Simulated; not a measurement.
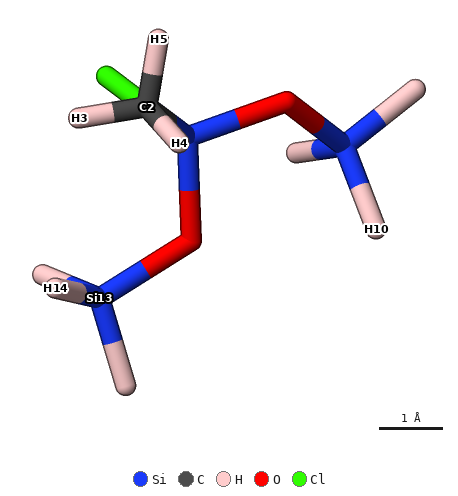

Fig. 1: The starting structure (stick view, seen at a tilt; atoms are numbered from 1 in the order of the input). Bond lengths as drawn: Cl–Si 2.16 Å, C–H 1.10 Å, C–Si 1.88 Å, H–Si 1.46 Å and O–Si 1.68 to 1.73 Å.

CH₉ClO₂Si₃: molecular dynamics (part 1 of 5)

- system: CH₉ClO₂Si₃
- method: RKS PBE-D4/STO-3G

It belongs to a series of runs on one base structure; here: dynamics from the start. Figures and captions count atoms from 1; the log counts them from 0 in places.

Input:
```yaml
crystal:
  periodic: [false, false, false]
  atoms:
    - { symbol: Si, position_ang: [0.268752, -0.420547, 0.424568] }
    - { symbol: C, position_ang: [-0.024863, 0.311266, 2.131101] }
    - { symbol: H, position_ang: [-1.101619, 0.405275, 2.347061] }
    - { symbol: H, position_ang: [0.433357, -0.317129, 2.913529] }
    - { symbol: H, position_ang: [0.423214, 1.316772, 2.191822] }
    - { symbol: O, position_ang: [1.901455, -0.269713, 0.043449] }
    - { symbol: Si, position_ang: [2.457533, -1.256241, -1.264192] }
    - { symbol: H, position_ang: [1.545334, -1.259987, -2.405006] }
    - { symbol: H, position_ang: [3.732739, -0.674878, -1.658553] }
    - { symbol: H, position_ang: [2.682827, -2.632583, -0.828847] }
    - { symbol: Cl, position_ang: [-0.924952, 0.733544, -0.952898] }
    - { symbol: O, position_ang: [-0.10058, -2.055434, 0.214513] }
    - { symbol: Si, position_ang: [-1.716324, -2.584197, 0.491553] }
    - { symbol: H, position_ang: [-2.197257, -2.175939, 1.811785] }
    - { symbol: H, position_ang: [-2.637416, -2.073332, -0.52156] }
    - { symbol: H, position_ang: [-1.660397, -4.037776, 0.420475] }
basis:
  gaussian: { orbitals: STO-3G }
hamiltonian:
  xc: pbe
  dispersion: d4
md:
  timestep: 0.25
  n_steps: 228
  ensemble: nvt_langevin
  temperature: 300.0
  initial_velocities: maxwell_boltzmann
  seed: 770164
  friction: 0.01
```

Launch command:
```bash
dft run input.yaml --threads 1 --pin off --max-ram 2048MiB --backend cpu --events-out ev --progress --plain --runs-dir out
```

Log:
```
Engine: dft, aarch64-unknown-linux-gnu
Functional definition: PBE
  parameter kappa = 0.804
  parameter beta = 0.06672455060314922
  exchange = pbe_x(kappa = kappa, mu = beta*pi^2/3)
  correlation = pbe_c(beta = beta)
811 factors; integrals over basis functions are off by at most 1.2e-5 eV
mean field evaluation 1: about -40926.4325 eV, gradient 4.4e1 eV
mean field evaluation 2: about -40915.3055 eV, gradient 7.9e1 eV
mean field evaluation 4: about -40932.9385 eV, gradient 3.6e0 eV
mean field evaluation 8: about -40932.8889 eV, gradient 1.5e-1 eV
mean field -40932.88905778 eV, -1504.2559275648 hartree, gradient 4.5e-5 eV, S^2 0.000000; 0 other end points of the search recorded, 0 dependent functions left out
the calculation of the forces begins
reference -40932.88908817 eV, -1504.2559286816 hartree; 45, 45 occupied and 15, 15 virtual orbitals, 811 factors
md step     0: t =     0.00 fs  T =   281.3 K  F+E_penalty+E_count = -40933.39232178 eV  E_kin = 0.581670 eV  (24 SCF iters)
these checks for a lower state are left out or cut short: starts, cluster_reference, orbital_swaps, neighbouring_geometries, increment
811 factors; integrals over basis functions are off by at most 1.2e-5 eV
mean field evaluation 16: about -40932.9801 eV, gradient 3.1e-1 eV
mean field -40932.88683060 eV, -1504.2558457173 hartree, gradient 2.2e-5 eV, S^2 0.000000; 0 other end points of the search recorded, 0 dependent functions left out
the calculation of the forces begins
reference -40932.88686096 eV, -1504.2558468332 hartree; 45, 45 occupied and 15, 15 virtual orbitals, 811 factors
md step     1: t =     0.25 fs  T =   280.9 K  F+E_penalty+E_count = -40933.39000407 eV  E_kin = 0.580945 eV  (21 SCF iters)
[... from here on the SCF iterations and repeated set-up lines of each step are left out, up to the last step ...]
md step     2: t =     0.50 fs  T =   264.9 K  F+E_penalty+E_count = -40933.38294413 eV  E_kin = 0.547921 eV  (21 SCF iters)
md step     3: t =     0.75 fs  T =   262.4 K  F+E_penalty+E_count = -40933.37160828 eV  E_kin = 0.542735 eV  (21 SCF iters)
md step     4: t =     1.00 fs  T =   258.5 K  F+E_penalty+E_count = -40933.35615235 eV  E_kin = 0.534609 eV  (21 SCF iters)
md step     5: t =     1.25 fs  T =   239.5 K  F+E_penalty+E_count = -40933.33765902 eV  E_kin = 0.495263 eV  (21 SCF iters)
md step     6: t =     1.50 fs  T =   233.4 K  F+E_penalty+E_count = -40933.31726794 eV  E_kin = 0.482779 eV  (21 SCF iters)
md step     7: t =     1.75 fs  T =   229.7 K  F+E_penalty+E_count = -40933.29547708 eV  E_kin = 0.475104 eV  (21 SCF iters)
md step     8: t =     2.00 fs  T =   220.3 K  F+E_penalty+E_count = -40933.27344117 eV  E_kin = 0.455579 eV  (21 SCF iters)
md step     9: t =     2.25 fs  T =   214.4 K  F+E_penalty+E_count = -40933.25269963 eV  E_kin = 0.443327 eV  (21 SCF iters)
md step    10: t =     2.50 fs  T =   207.6 K  F+E_penalty+E_count = -40933.23395579 eV  E_kin = 0.429344 eV  (20 SCF iters)
md step    11: t =     2.75 fs  T =   194.7 K  F+E_penalty+E_count = -40933.21746121 eV  E_kin = 0.402647 eV  (21 SCF iters)
md step    12: t =     3.00 fs  T =   185.7 K  F+E_penalty+E_count = -40933.20323154 eV  E_kin = 0.384085 eV  (21 SCF iters)
md step    13: t =     3.25 fs  T =   177.5 K  F+E_penalty+E_count = -40933.19107143 eV  E_kin = 0.367020 eV  (21 SCF iters)
md step    14: t =     3.50 fs  T =   172.4 K  F+E_penalty+E_count = -40933.18116830 eV  E_kin = 0.356471 eV  (21 SCF iters)
md step    15: t =     3.75 fs  T =   170.5 K  F+E_penalty+E_count = -40933.17346706 eV  E_kin = 0.352518 eV  (21 SCF iters)
md step    16: t =     4.00 fs  T =   165.2 K  F+E_penalty+E_count = -40933.16782626 eV  E_kin = 0.341626 eV  (21 SCF iters)
md step    17: t =     4.25 fs  T =   169.0 K  F+E_penalty+E_count = -40933.16381169 eV  E_kin = 0.349426 eV  (21 SCF iters)
md step    18: t =     4.50 fs  T =   175.9 K  F+E_penalty+E_count = -40933.16077441 eV  E_kin = 0.363773 eV  (21 SCF iters)
md step    19: t =     4.75 fs  T =   173.5 K  F+E_penalty+E_count = -40933.15851519 eV  E_kin = 0.358842 eV  (22 SCF iters)
md step    20: t =     5.00 fs  T =   175.4 K  F+E_penalty+E_count = -40933.15622374 eV  E_kin = 0.362858 eV  (22 SCF iters)
md step    21: t =     5.25 fs  T =   173.2 K  F+E_penalty+E_count = -40933.15346097 eV  E_kin = 0.358131 eV  (22 SCF iters)
md step    22: t =     5.50 fs  T =   165.8 K  F+E_penalty+E_count = -40933.14983169 eV  E_kin = 0.342967 eV  (25 SCF iters)
md step    23: t =     5.75 fs  T =   157.5 K  F+E_penalty+E_count = -40933.14455786 eV  E_kin = 0.325657 eV  (22 SCF iters)
md step    24: t =     6.00 fs  T =   159.9 K  F+E_penalty+E_count = -40933.13774597 eV  E_kin = 0.330763 eV  (22 SCF iters)
md step    25: t =     6.25 fs  T =   159.3 K  F+E_penalty+E_count = -40933.12975111 eV  E_kin = 0.329487 eV  (22 SCF iters)
md step    26: t =     6.50 fs  T =   158.5 K  F+E_penalty+E_count = -40933.12118475 eV  E_kin = 0.327866 eV  (22 SCF iters)
md step    27: t =     6.75 fs  T =   152.3 K  F+E_penalty+E_count = -40933.11191446 eV  E_kin = 0.314969 eV  (22 SCF iters)
md step    28: t =     7.00 fs  T =   148.9 K  F+E_penalty+E_count = -40933.10251317 eV  E_kin = 0.307961 eV  (20 SCF iters)
md step    29: t =     7.25 fs  T =   143.9 K  F+E_penalty+E_count = -40933.09342790 eV  E_kin = 0.297687 eV  (21 SCF iters)
md step    30: t =     7.50 fs  T =   139.5 K  F+E_penalty+E_count = -40933.08443927 eV  E_kin = 0.288481 eV  (21 SCF iters)
md step    31: t =     7.75 fs  T =   140.7 K  F+E_penalty+E_count = -40933.07570975 eV  E_kin = 0.290934 eV  (21 SCF iters)
md step    32: t =     8.00 fs  T =   136.2 K  F+E_penalty+E_count = -40933.06740091 eV  E_kin = 0.281688 eV  (22 SCF iters)
md step    33: t =     8.25 fs  T =   132.5 K  F+E_penalty+E_count = -40933.06054541 eV  E_kin = 0.274130 eV  (21 SCF iters)
md step    34: t =     8.50 fs  T =   128.5 K  F+E_penalty+E_count = -40933.05552807 eV  E_kin = 0.265734 eV  (21 SCF iters)
md step    35: t =     8.75 fs  T =   131.3 K  F+E_penalty+E_count = -40933.05254831 eV  E_kin = 0.271555 eV  (21 SCF iters)
md step    36: t =     9.00 fs  T =   133.4 K  F+E_penalty+E_count = -40933.05166946 eV  E_kin = 0.275802 eV  (21 SCF iters)
md step    37: t =     9.25 fs  T =   141.0 K  F+E_penalty+E_count = -40933.05270772 eV  E_kin = 0.291700 eV  (21 SCF iters)
md step    38: t =     9.50 fs  T =   140.6 K  F+E_penalty+E_count = -40933.05571780 eV  E_kin = 0.290704 eV  (21 SCF iters)
md step    39: t =     9.75 fs  T =   152.3 K  F+E_penalty+E_count = -40933.06002855 eV  E_kin = 0.315015 eV  (21 SCF iters)
md step    40: t =    10.00 fs  T =   153.3 K  F+E_penalty+E_count = -40933.06502235 eV  E_kin = 0.316964 eV  (21 SCF iters)
md step    41: t =    10.25 fs  T =   162.4 K  F+E_penalty+E_count = -40933.07103460 eV  E_kin = 0.335855 eV  (21 SCF iters)
md step    42: t =    10.50 fs  T =   165.0 K  F+E_penalty+E_count = -40933.07774805 eV  E_kin = 0.341239 eV  (21 SCF iters)
md step    43: t =    10.75 fs  T =   169.4 K  F+E_penalty+E_count = -40933.08478092 eV  E_kin = 0.350270 eV  (21 SCF iters)
md step    44: t =    11.00 fs  T =   171.9 K  F+E_penalty+E_count = -40933.09274983 eV  E_kin = 0.355510 eV  (21 SCF iters)
md step    45: t =    11.25 fs  T =   182.8 K  F+E_penalty+E_count = -40933.10100080 eV  E_kin = 0.378086 eV  (20 SCF iters)
md step    46: t =    11.50 fs  T =   185.0 K  F+E_penalty+E_count = -40933.10874415 eV  E_kin = 0.382604 eV  (25 SCF iters)
md step    47: t =    11.75 fs  T =   192.5 K  F+E_penalty+E_count = -40933.11598786 eV  E_kin = 0.398021 eV  (21 SCF iters)
md step    48: t =    12.00 fs  T =   196.2 K  F+E_penalty+E_count = -40933.12267772 eV  E_kin = 0.405766 eV  (21 SCF iters)
md step    49: t =    12.25 fs  T =   204.1 K  F+E_penalty+E_count = -40933.12848348 eV  E_kin = 0.422182 eV  (21 SCF iters)
md step    50: t =    12.50 fs  T =   205.8 K  F+E_penalty+E_count = -40933.13263798 eV  E_kin = 0.425663 eV  (21 SCF iters)
md step    51: t =    12.75 fs  T =   209.6 K  F+E_penalty+E_count = -40933.13511798 eV  E_kin = 0.433521 eV  (21 SCF iters)
md step    52: t =    13.00 fs  T =   222.4 K  F+E_penalty+E_count = -40933.13599491 eV  E_kin = 0.460025 eV  (21 SCF iters)
md step    53: t =    13.25 fs  T =   219.2 K  F+E_penalty+E_count = -40933.13488049 eV  E_kin = 0.453444 eV  (21 SCF iters)
md step    54: t =    13.50 fs  T =   217.0 K  F+E_penalty+E_count = -40933.13151253 eV  E_kin = 0.448802 eV  (21 SCF iters)
md step    55: t =    13.75 fs  T =   217.8 K  F+E_penalty+E_count = -40933.12572794 eV  E_kin = 0.450482 eV  (22 SCF iters)
md step    56: t =    14.00 fs  T =   220.6 K  F+E_penalty+E_count = -40933.11784635 eV  E_kin = 0.456200 eV  (22 SCF iters)
md step    57: t =    14.25 fs  T =   220.2 K  F+E_penalty+E_count = -40933.10835163 eV  E_kin = 0.455392 eV  (22 SCF iters)
md step    58: t =    14.50 fs  T =   219.5 K  F+E_penalty+E_count = -40933.09821856 eV  E_kin = 0.453991 eV  (21 SCF iters)
md step    59: t =    14.75 fs  T =   220.4 K  F+E_penalty+E_count = -40933.08773545 eV  E_kin = 0.455900 eV  (21 SCF iters)
md step    60: t =    15.00 fs  T =   209.3 K  F+E_penalty+E_count = -40933.07735459 eV  E_kin = 0.432860 eV  (21 SCF iters)
md step    61: t =    15.25 fs  T =   210.5 K  F+E_penalty+E_count = -40933.06777330 eV  E_kin = 0.435343 eV  (21 SCF iters)
md step    62: t =    15.50 fs  T =   203.0 K  F+E_penalty+E_count = -40933.05962240 eV  E_kin = 0.419742 eV  (20 SCF iters)
md step    63: t =    15.75 fs  T =   194.9 K  F+E_penalty+E_count = -40933.05356275 eV  E_kin = 0.403027 eV  (21 SCF iters)
md step    64: t =    16.00 fs  T =   186.2 K  F+E_penalty+E_count = -40933.05065732 eV  E_kin = 0.385185 eV  (21 SCF iters)
md step    65: t =    16.25 fs  T =   181.5 K  F+E_penalty+E_count = -40933.05131705 eV  E_kin = 0.375396 eV  (21 SCF iters)
md step    66: t =    16.50 fs  T =   184.0 K  F+E_penalty+E_count = -40933.05471954 eV  E_kin = 0.380568 eV  (21 SCF iters)
md step    67: t =    16.75 fs  T =   195.8 K  F+E_penalty+E_count = -40933.06065797 eV  E_kin = 0.404913 eV  (22 SCF iters)
md step    68: t =    17.00 fs  T =   194.4 K  F+E_penalty+E_count = -40933.06880712 eV  E_kin = 0.402124 eV  (22 SCF iters)
md step    69: t =    17.25 fs  T =   199.2 K  F+E_penalty+E_count = -40933.07791149 eV  E_kin = 0.412010 eV  (22 SCF iters)
md step    70: t =    17.50 fs  T =   205.9 K  F+E_penalty+E_count = -40933.08785904 eV  E_kin = 0.425845 eV  (24 SCF iters)
md step    71: t =    17.75 fs  T =   207.4 K  F+E_penalty+E_count = -40933.09774793 eV  E_kin = 0.428992 eV  (22 SCF iters)
md step    72: t =    18.00 fs  T =   211.7 K  F+E_penalty+E_count = -40933.10702258 eV  E_kin = 0.437782 eV  (22 SCF iters)
md step    73: t =    18.25 fs  T =   212.0 K  F+E_penalty+E_count = -40933.11531241 eV  E_kin = 0.438471 eV  (22 SCF iters)
md step    74: t =    18.50 fs  T =   216.0 K  F+E_penalty+E_count = -40933.12213753 eV  E_kin = 0.446686 eV  (22 SCF iters)
md step    75: t =    18.75 fs  T =   215.9 K  F+E_penalty+E_count = -40933.12723817 eV  E_kin = 0.446584 eV  (22 SCF iters)
md step    76: t =    19.00 fs  T =   215.7 K  F+E_penalty+E_count = -40933.13010928 eV  E_kin = 0.446198 eV  (22 SCF iters)
md step    77: t =    19.25 fs  T =   217.4 K  F+E_penalty+E_count = -40933.13031683 eV  E_kin = 0.449543 eV  (21 SCF iters)
md step    78: t =    19.50 fs  T =   212.9 K  F+E_penalty+E_count = -40933.12763689 eV  E_kin = 0.440233 eV  (22 SCF iters)
md step    79: t =    19.75 fs  T =   207.4 K  F+E_penalty+E_count = -40933.12203772 eV  E_kin = 0.428866 eV  (22 SCF iters)
md step    80: t =    20.00 fs  T =   201.1 K  F+E_penalty+E_count = -40933.11415052 eV  E_kin = 0.415958 eV  (22 SCF iters)
md step    81: t =    20.25 fs  T =   191.3 K  F+E_penalty+E_count = -40933.10445805 eV  E_kin = 0.395545 eV  (22 SCF iters)
md step    82: t =    20.50 fs  T =   185.7 K  F+E_penalty+E_count = -40933.09315907 eV  E_kin = 0.384131 eV  (22 SCF iters)
md step    83: t =    20.75 fs  T =   182.8 K  F+E_penalty+E_count = -40933.08041955 eV  E_kin = 0.378055 eV  (22 SCF iters)
md step    84: t =    21.00 fs  T =   180.0 K  F+E_penalty+E_count = -40933.06671818 eV  E_kin = 0.372345 eV  (22 SCF iters)
md step    85: t =    21.25 fs  T =   175.7 K  F+E_penalty+E_count = -40933.05327464 eV  E_kin = 0.363326 eV  (22 SCF iters)
md step    86: t =    21.50 fs  T =   179.4 K  F+E_penalty+E_count = -40933.04068458 eV  E_kin = 0.371130 eV  (22 SCF iters)
md step    87: t =    21.75 fs  T =   168.6 K  F+E_penalty+E_count = -40933.02905751 eV  E_kin = 0.348617 eV  (22 SCF iters)
md step    88: t =    22.00 fs  T =   162.8 K  F+E_penalty+E_count = -40933.01977278 eV  E_kin = 0.336676 eV  (22 SCF iters)
md step    89: t =    22.25 fs  T =   160.3 K  F+E_penalty+E_count = -40933.01302228 eV  E_kin = 0.331554 eV  (21 SCF iters)
md step    90: t =    22.50 fs  T =   163.1 K  F+E_penalty+E_count = -40933.00764531 eV  E_kin = 0.337250 eV  (22 SCF iters)
md step    91: t =    22.75 fs  T =   161.8 K  F+E_penalty+E_count = -40933.00456826 eV  E_kin = 0.334659 eV  (22 SCF iters)
md step    92: t =    23.00 fs  T =   158.0 K  F+E_penalty+E_count = -40933.00454184 eV  E_kin = 0.326762 eV  (25 SCF iters)
md step    93: t =    23.25 fs  T =   147.7 K  F+E_penalty+E_count = -40933.00707458 eV  E_kin = 0.305521 eV  (22 SCF iters)
md step    94: t =    23.50 fs  T =   150.0 K  F+E_penalty+E_count = -40933.01195258 eV  E_kin = 0.310170 eV  (22 SCF iters)
md step    95: t =    23.75 fs  T =   153.6 K  F+E_penalty+E_count = -40933.01888486 eV  E_kin = 0.317689 eV  (22 SCF iters)
md step    96: t =    24.00 fs  T =   162.5 K  F+E_penalty+E_count = -40933.02734389 eV  E_kin = 0.336065 eV  (22 SCF iters)
md step    97: t =    24.25 fs  T =   169.1 K  F+E_penalty+E_count = -40933.03608520 eV  E_kin = 0.349631 eV  (22 SCF iters)
md step    98: t =    24.50 fs  T =   171.7 K  F+E_penalty+E_count = -40933.04432383 eV  E_kin = 0.355107 eV  (22 SCF iters)
md step    99: t =    24.75 fs  T =   173.2 K  F+E_penalty+E_count = -40933.05200497 eV  E_kin = 0.358298 eV  (22 SCF iters)
md step   100: t =    25.00 fs  T =   167.5 K  F+E_penalty+E_count = -40933.05878060 eV  E_kin = 0.346379 eV  (22 SCF iters)
md step   101: t =    25.25 fs  T =   175.0 K  F+E_penalty+E_count = -40933.06450446 eV  E_kin = 0.361943 eV  (21 SCF iters)
md step   102: t =    25.50 fs  T =   178.1 K  F+E_penalty+E_count = -40933.06902436 eV  E_kin = 0.368374 eV  (22 SCF iters)
md step   103: t =    25.75 fs  T =   168.3 K  F+E_penalty+E_count = -40933.07214520 eV  E_kin = 0.348113 eV  (22 SCF iters)
md step   104: t =    26.00 fs  T =   170.8 K  F+E_penalty+E_count = -40933.07374312 eV  E_kin = 0.353213 eV  (22 SCF iters)
md step   105: t =    26.25 fs  T =   167.6 K  F+E_penalty+E_count = -40933.07380907 eV  E_kin = 0.346612 eV  (22 SCF iters)
md step   106: t =    26.50 fs  T =   170.0 K  F+E_penalty+E_count = -40933.07276080 eV  E_kin = 0.351600 eV  (22 SCF iters)
md step   107: t =    26.75 fs  T =   171.5 K  F+E_penalty+E_count = -40933.07092160 eV  E_kin = 0.354738 eV  (22 SCF iters)
md step   108: t =    27.00 fs  T =   171.9 K  F+E_penalty+E_count = -40933.06804864 eV  E_kin = 0.355478 eV  (22 SCF iters)
md step   109: t =    27.25 fs  T =   169.6 K  F+E_penalty+E_count = -40933.06441841 eV  E_kin = 0.350839 eV  (22 SCF iters)
md step   110: t =    27.50 fs  T =   171.4 K  F+E_penalty+E_count = -40933.06137457 eV  E_kin = 0.354453 eV  (22 SCF iters)
md step   111: t =    27.75 fs  T =   163.1 K  F+E_penalty+E_count = -40933.05917090 eV  E_kin = 0.337323 eV  (22 SCF iters)
md step   112: t =    28.00 fs  T =   167.8 K  F+E_penalty+E_count = -40933.05836809 eV  E_kin = 0.347098 eV  (22 SCF iters)
md step   113: t =    28.25 fs  T =   169.0 K  F+E_penalty+E_count = -40933.05940693 eV  E_kin = 0.349541 eV  (22 SCF iters)
md step   114: t =    28.50 fs  T =   171.7 K  F+E_penalty+E_count = -40933.06239397 eV  E_kin = 0.355072 eV  (22 SCF iters)
md step   115: t =    28.75 fs  T =   181.1 K  F+E_penalty+E_count = -40933.06657610 eV  E_kin = 0.374448 eV  (25 SCF iters)
md step   116: t =    29.00 fs  T =   184.5 K  F+E_penalty+E_count = -40933.07134798 eV  E_kin = 0.381613 eV  (22 SCF iters)
md step   117: t =    29.25 fs  T =   184.3 K  F+E_penalty+E_count = -40933.07754866 eV  E_kin = 0.381233 eV  (22 SCF iters)
md step   118: t =    29.50 fs  T =   191.3 K  F+E_penalty+E_count = -40933.08502114 eV  E_kin = 0.395608 eV  (22 SCF iters)
md step   119: t =    29.75 fs  T =   199.3 K  F+E_penalty+E_count = -40933.09312983 eV  E_kin = 0.412180 eV  (22 SCF iters)
md step   120: t =    30.00 fs  T =   201.5 K  F+E_penalty+E_count = -40933.10178637 eV  E_kin = 0.416789 eV  (22 SCF iters)
md step   121: t =    30.25 fs  T =   203.5 K  F+E_penalty+E_count = -40933.11100769 eV  E_kin = 0.420781 eV  (22 SCF iters)
md step   122: t =    30.50 fs  T =   193.7 K  F+E_penalty+E_count = -40933.11986540 eV  E_kin = 0.400594 eV  (22 SCF iters)
md step   123: t =    30.75 fs  T =   209.3 K  F+E_penalty+E_count = -40933.12790089 eV  E_kin = 0.432901 eV  (22 SCF iters)
md step   124: t =    31.00 fs  T =   210.0 K  F+E_penalty+E_count = -40933.13519381 eV  E_kin = 0.434237 eV  (22 SCF iters)
md step   125: t =    31.25 fs  T =   216.4 K  F+E_penalty+E_count = -40933.14103576 eV  E_kin = 0.447519 eV  (22 SCF iters)
md step   126: t =    31.50 fs  T =   235.5 K  F+E_penalty+E_count = -40933.14501355 eV  E_kin = 0.486960 eV  (22 SCF iters)
md step   127: t =    31.75 fs  T =   228.8 K  F+E_penalty+E_count = -40933.14646277 eV  E_kin = 0.473267 eV  (22 SCF iters)
md step   128: t =    32.00 fs  T =   229.8 K  F+E_penalty+E_count = -40933.14550904 eV  E_kin = 0.475331 eV  (22 SCF iters)
md step   129: t =    32.25 fs  T =   222.7 K  F+E_penalty+E_count = -40933.14298297 eV  E_kin = 0.460585 eV  (22 SCF iters)
md step   130: t =    32.50 fs  T =   211.8 K  F+E_penalty+E_count = -40933.13872963 eV  E_kin = 0.437971 eV  (22 SCF iters)
md step   131: t =    32.75 fs  T =   215.0 K  F+E_penalty+E_count = -40933.13232204 eV  E_kin = 0.444730 eV  (22 SCF iters)
md step   132: t =    33.00 fs  T =   208.1 K  F+E_penalty+E_count = -40933.12408137 eV  E_kin = 0.430478 eV  (22 SCF iters)
md step   133: t =    33.25 fs  T =   208.3 K  F+E_penalty+E_count = -40933.11450220 eV  E_kin = 0.430854 eV  (22 SCF iters)
```

Time and hardware: the PBE-D4/STO-3G dynamics run behind this (16 atoms in its input) needed 20 min of wall time on one thread of Arm Neoverse V1, with a peak memory of 0.12 GiB. The host was shared with other jobs. The program was a development build.
